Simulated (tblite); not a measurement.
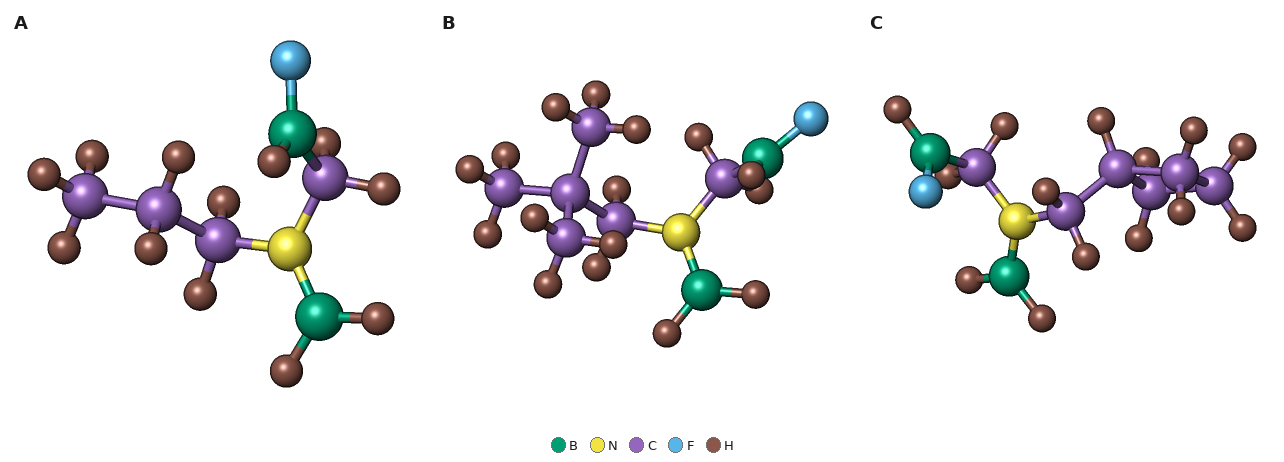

(Drawn from a calculation with tblite.)

```xyz
26
charge 0, multiplicity 1
B     2.0255   -1.3658    0.3325
N     1.2429   -0.5544   -0.4637
C     1.8000    0.6435   -1.0880
B     2.5016    1.6701   -0.1105
F     3.2319    2.6257   -0.6472
C    -0.1437   -0.8392   -0.7714
C    -1.1909   -0.1828    0.1636
C    -1.1356    1.3451    0.0976
C    -2.5753   -0.6484   -0.2991
C    -0.9572   -0.6336    1.6050
H     3.1417   -1.0572    0.5221
H     1.5785   -2.3516    0.7790
H     1.0158    1.1669   -1.6465
H     2.5255    0.3354   -1.8555
H     2.4157    1.6709    1.0594
H    -0.3572   -0.5359   -1.8034
H    -0.2840   -1.9208   -0.7074
H    -1.2663    1.6968   -0.9245
H    -0.1887    1.7164    0.4804
H    -1.9360    1.7686    0.7013
H    -3.3479   -0.2307    0.3422
H    -2.7699   -0.3258   -1.3200
H    -2.6507   -1.7328   -0.2624
H     0.0446   -0.3633    1.9291
H    -1.0638   -1.7122    1.6903
H    -1.6777   -0.1624    2.2700
```

### Which panel shows the molecule in this file?

B. The file holds C6H16B2FN, `BN(CBF)CC(C)(C)C`.

Run times: 3 timed runs behind this (inputs of 20 to 26 atoms) needed 1.1 to 2.1 s of wall time each, on one thread of Arm Neoverse N1. The hosts were shared with other jobs.
